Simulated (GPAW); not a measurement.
**SnH₃Cl: property calculation**

System: SnH₃Cl, SMILES [H][Sn]([H])([H])[Cl].
Method: PBE/real-space grid, scalar-relativistic datasets (GPAW 26.7.0).

The geometry comes from this level: GFN2-xTB.

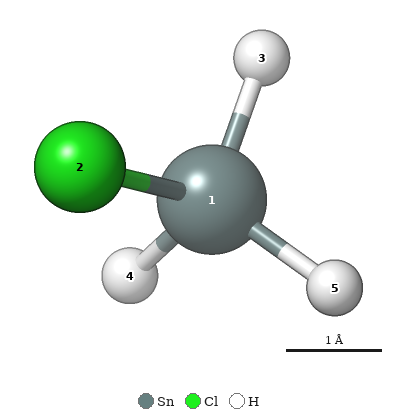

**Figure 1.** The input geometry (ball-and-stick view, seen at an oblique angle; atoms are numbered from 1 in the order of the input). Sticks mark near contacts.

## Input file (run.py)
```python
import numpy as np
from ase.io import read
from ase.units import Debye
from gpaw import GPAW

# Structure
molecule = read('clh3sn.sdf')
molecule.center(vacuum=4.5)

# Calculator
calc = GPAW(mode='fd', h=0.18, xc='PBE', maxiter=150, txt='-')
molecule.calc = calc

energy = molecule.get_potential_energy()
print(f'Energy = {energy:.5f} eV')
forces = molecule.get_forces()
print('Forces (eV/Ang)')
for symbol, f in zip(molecule.symbols, forces):
    print(f'{symbol:2} {f[0]:9.4f} {f[1]:9.4f} {f[2]:9.4f}')
dipole = molecule.get_dipole_moment() / Debye
print(f'Dipole = {np.linalg.norm(dipole):.3f} D')
homo, lumo = calc.get_homo_lumo()
print(f'HOMO = {homo:.3f} eV')
print(f'LUMO: {lumo:.3f} eV')
print(f'Gap                     {lumo - homo:.3f} eV')
```

## File clh3sn.sdf
```

     RDKit          3D

  5  4  0  0  0  0  0  0  0  0999 V2000
   -0.0000    0.0009   -0.1426 Sn  0  0  0  0  0  4  0  0  0  0  0  0
    0.0116   -0.0193    2.1380 Cl  0  0  0  0  0  0  0  0  0  0  0  0
    1.5866    0.0109   -0.6751 H   0  0  0  0  0  0  0  0  0  0  0  0
   -0.8030    1.3805   -0.6471 H   0  0  0  0  0  0  0  0  0  0  0  0
   -0.7952   -1.3730   -0.6733 H   0  0  0  0  0  0  0  0  0  0  0  0
  2  1  1  0
  3  1  1  0
  4  1  1  0
  5  1  1  0
M  END
$$$$
```

Run on 1 thread of Intel Xeon @ 2.50GHz (Skylake/Cascade Lake), 12 GiB of memory available, shared host.

Launch command:
```bash
python run.py
```

## What the program printed
```
__  _  _
 | _ |_)|_||  |
 |__||  | ||/\| - 26.7.0

units:  Angstrom and eV
cores:  1
OpenMP: False

Versions:
  Python: 3.12.14
  ASE:    3.29.0
  Numpy:  2.5.5
  Scipy:  1.18.1
  Libxc:  7.0.0

        _gpaw.cpython-312-x86_64-linux-gnu.so

Input parameters:
  mode=FD(),
  h=0.18,
  maxiter=150,
  xc=XC(name='PBE')

Diagonalizing LCAO Hamiltonian
Converting LCAO to fd mode
        .---------------------------.
       /|                           |
      / |                           |
     /  |                           |
    /   |                           |
   /    |                           |
  /     |                           |
 *      |                           |
 |      |                           |
 |      |         Cl                |
 |      |                           |
 |      |                           |
 |      |       H Sn                |
 |      |            H              |
 |      |      H                    |
 |      .---------------------------.
 |     /                           /
 |    /                           /
 |   /                           /
 |  /                           /
 | /                           /
 |/                           /
 *---------------------------*

Atoms  # Å, Bohr magnetons
|   | symbol |        x |        y |        z |    initial magnetic moments |
|---|--------|----------|----------|----------|-----------------------------|
| 0 |     Sn | 5.303000 | 5.873900 | 5.032500 | ( 0.0000,  0.0000,  0.0000) |
| 1 |     Cl | 5.314600 | 5.853700 | 7.313100 | ( 0.0000,  0.0000,  0.0000) |
| 2 |      H | 6.889600 | 5.883900 | 4.500000 | ( 0.0000,  0.0000,  0.0000) |
| 3 |      H | 4.500000 | 7.253500 | 4.528000 | ( 0.0000,  0.0000,  0.0000) |
| 4 |      H | 4.507800 | 4.500000 | 4.501800 | ( 0.0000,  0.0000,  0.0000) |

Unit cell  # Å
| periodic |         x |         y |         z |   lengths |    angles |
|----------|-----------|-----------|-----------|-----------|-----------|
|       no | 11.389600 |  0.000000 |  0.000000 | 11.389600 | 90.000000 |
|       no |  0.000000 | 11.753500 |  0.000000 | 11.753500 | 90.000000 |
|       no |  0.000000 |  0.000000 | 11.813100 | 11.813100 | 90.000000 |

Number of symmetries: 1
Symmetry operations  # r_c * U_cc + t_c -> r_c
|   | kind |            matrix            |
|---|------|------------------------------|
| 0 |  E   |  1, 0, 0,  0, 1, 0,  0, 0, 1 |

BZ-sampling:
  Number of BZ points: 1
  Number of IBZ points: 1

  Monkhorst-Pack size: [1, 1, 1]
  Monkhorst-Pack shift: [0, 0, 0]

K-points  # in reciprocal-cell coordinates
|   |                                coordinates |     weight |
|---|--------------------------------------------|------------|
| 0 | (  0.00000000,   0.00000000,   0.00000000) | 1.00000000 |

Uniform wave function grid shape: (np.int64(63), np.int64(63), np.int64(63))
Spin-components: 1 (collinear spins)
Bands:           16
Projectors:      20
Spin-degeneracy: 2
Datatype:        float64

  Storage: CPU
  Wave functions: 32_006_016 bytes (32_006_016 per core)

Parallelization:
  kpt:    1
  domain: 1
  band:   1

Density:
  Valence electrons: 24.0
  Components: 1
  Grid points: [64 64 64]
  Charge: 0.0  # |e|

Potential:
  Grid points: [64 64 64]

species:
  Sn:
    name:    Tin
    Z:       50.0
    valence: 14
    core:    36
    charge:  0.0  # [|e|]
    file:    Sn.PBE.gz
    compensation charges:
      type: gauss
      rc: 0.38  # [Å]
      lmax: 2
    cutoffs:
      filter: 2.23  # [Å]
      core: 2.35  # [Å]
    projectors
    | kind |    occ | energy [eV] | rcut [Å] |
    |------|--------|-------------|----------|
    |   5s |  2.000 |     -10.538 |    1.201 |
    |   5p |  2.000 |      -3.696 |    1.270 |
    |   4d | 10.000 |     -25.845 |    1.185 |
    |    s |        |      16.674 |    1.201 |
    |    p |        |      23.515 |    1.270 |
    |    d |        |       1.367 |    1.185 |

    Using partial waves for Sn as LCAO basis

  Cl:
    name:    Chlorine
    Z:       17.0
    valence: 7
    core:    10
    charge:  0.0  # [|e|]
    file:    Cl.PBE.gz
    compensation charges:
      type: gauss
      rc: 0.25  # [Å]
      lmax: 2
    cutoffs:
      filter: 1.40  # [Å]
      core: 1.49  # [Å]
    projectors
    | kind |    occ | energy [eV] | rcut [Å] |
    |------|--------|-------------|----------|
    |   3s |  2.000 |     -20.689 |    0.794 |
    |   3p |  5.000 |      -8.594 |    0.794 |
    |    s |        |       6.523 |    0.794 |
    |    p |        |      18.617 |    0.794 |
    |    d |        |       0.000 |    0.794 |

    Using partial waves for Cl as LCAO basis

  H:
    name:    Hydrogen
    Z:       1.0
    valence: 1
    core:    0
    charge:  0.0  # [|e|]
    file:    H.PBE.gz
    compensation charges:
      type: gauss
      rc: 0.15  # [Å]
      lmax: 2
    cutoffs:
      filter: 0.85  # [Å]
      core: 0.53  # [Å]
    projectors
    | kind |    occ | energy [eV] | rcut [Å] |
    |------|--------|-------------|----------|
    |   1s |  1.000 |      -6.494 |    0.476 |
    |    s |        |      20.717 |    0.476 |
    |    p |        |       0.000 |    0.476 |

    Using partial waves for H as LCAO basis

Reference energy: -180603.113190  # eV

eigensolver:
  PPCG
  Converge bands: occupied
  niter=2

density mixing:
  MSR1-Mixer
  Pratt-step length: 0.05
  Maximum mixing coefficient: 0.75
  Old densities: 10
  SVD Regularization: 0.005
  Good broyden scale: 1.0
  Trust region scale: 1.0
  Backstep threshold: 4.0
  History deletion threshold: 6.0
  Fourier metric: weight=20.0, sigma=0.015

occupation numbers:
  # Zero width

FastPoissonSolver using
    Stencil: 6*3+1=19 point O(h^6) finite-difference Laplacian
    FFT axes: []
    FST axes: [np.int64(0), np.int64(1), np.int64(2)]

xc functional:
  name: PBE with 2 nearest neighbor stencil
interpolation: tri-quintic # 5. degree polynomial

Initialization done in: 3.494 s

convergence criteria:
- Maximum [total energy] change in last 3 cyles: 0.0005 eV / valence electron
- Maximum integral of absolute [dens]ity change: 0.0001 electrons / valence electron
- Maximum integral of absolute [eigenst]ate change: 4e-08 eV^2 / valence electron
maximum number of iterations: 150

SCF iterations
|iter     |     time |      energy | eigst |  dens |
|---------|----------|-------------|-------|-------|
|iter:   1| 00:00:05 |  -17.091496 | +0.72 |       |
|iter:   2| 00:00:08 |  -17.016496 | -0.45 | -0.96 |
|iter:   3| 00:00:10 |  -16.266401 | -0.20 | -0.99 |
|iter:   4| 00:00:12 |  -16.159807 | -0.33 | -1.50 |
|iter:   5| 00:00:15 |  -16.163803 | -1.32 | -1.92 |
|iter:   6| 00:00:17 |  -16.166458c| -1.87 | -2.27 |
|iter:   7| 00:00:19 |  -16.166741c| -2.65 | -2.68 |
|iter:   8| 00:00:22 |  -16.166768c| -3.51 | -3.25 |
|iter:   9| 00:00:24 |  -16.166776c| -4.26 | -3.82 |
|iter:  10| 00:00:26 |  -16.166777c| -4.98 | -4.25c|
|iter:  11| 00:00:29 |  -16.166777c| -5.50 | -4.79c|
|iter:  12| 00:00:31 |  -16.166778c| -6.02 | -5.08c|
|iter:  13| 00:00:33 |  -16.166778c| -6.41 | -5.35c|
|iter:  14| 00:00:36 |  -16.166778c| -7.06 | -5.54c|
|iter:  15| 00:00:38 |  -16.166778c| -7.44c| -5.77c|

Converged in 15 steps
SCF loop duration: 33.795 s (2.253 s/step)
Energy contributions relative to reference atoms: (reference = -180603.113190)

Energy contributions:
  Kinetic:          24.995064
  Coulomb:         -26.080461
  Zero:              0.103119
  External:          0.000000
  Xc:              -15.184499
  Entropy:           0.000000
  Spinorbit:         0.000000
  ----------------------------
  Free energy:     -16.166778
  Extrapolated:    -16.166778

dipole moment: (-0.001689, 0.003295, -0.418584)  # |e|*Ang

Fermi level: -4.531
Eigenvalues  # (at kpt = [0.000, 0.000, 0.000])
| band index |      eig [eV] | occ [0-2] |
|------------|---------------|-----------|
|          0 |       -26.498 |     2.000 |
|        ... |               |           |
|          4 |       -26.224 |     2.000 |
|          5 |       -20.096 |     2.000 |
|          6 |       -13.241 |     2.000 |
|          7 |        -9.036 |     2.000 |
|          8 |        -8.791 |     2.000 |
|          9 |        -8.788 |     2.000 |
|         10 |        -7.407 |     2.000 |
|         11 |        -7.406 |     2.000 |
|         12 |        -1.657 |     0.000 |
|         13 |        -0.814 |     0.000 |
|         14 |        -0.095 |     0.000 |
|         15 |        -0.056 |     0.000 |

Gap: 5.748 eV
Transition (v -> c):
  (s=0, k=0, n=11, [0.00, 0.00, 0.00]) -> (s=0, k=0, n=12, [0.00, 0.00, 0.00])
No difference between direct/indirect transitions
vacuum-level: 0.000  # V
Energy = -16.16678 eV

Forces  # eV/Ang
|        x |        y |        z |
|----------|----------|----------|
| -0.02462 |  0.01207 | -0.80263 |  # Sn   0
| -0.00145 | -0.00479 |  1.08078 |  # Cl   1
|  0.61794 |  0.00749 | -0.09809 |  # H    2
| -0.31434 |  0.52584 | -0.08471 |  # H    3
| -0.30332 | -0.53025 | -0.09370 |  # H    4

Force computation time: 0.123  # s
Forces (eV/Ang)
Sn   -0.0246    0.0121   -0.8026
Cl   -0.0014   -0.0048    1.0808
H     0.6179    0.0075   -0.0981
H    -0.3143    0.5258   -0.0847
H    -0.3033   -0.5302   -0.0937
Dipole = 2.011 D
HOMO = -7.406 eV
LUMO: -1.657 eV
Gap                     5.748 eV
```

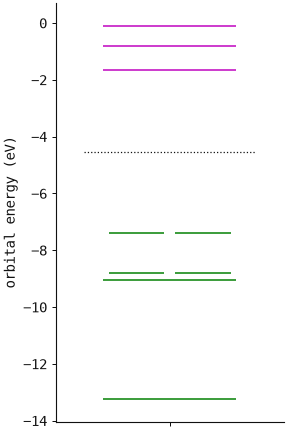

**Figure 2.** Orbital energies near the frontier; the dotted line parts filled from empty levels, and levels within 0.02 eV of each other stand side by side. Highest filled −7.41 eV, lowest empty −1.66 eV, 5.75 eV apart.

## Key numbers

| quantity | value |
| --- | --- |
| outcome | converged |
| energy relative to the program's reference atoms | −16.1668 eV |
| largest force | 1.081 eV/Å |
| HOMO | −7.41 eV |
| LUMO | −1.66 eV |
| dipole moment | 2.01 D |
| wall time | 38 s |
| peak memory | 0.69 GiB |
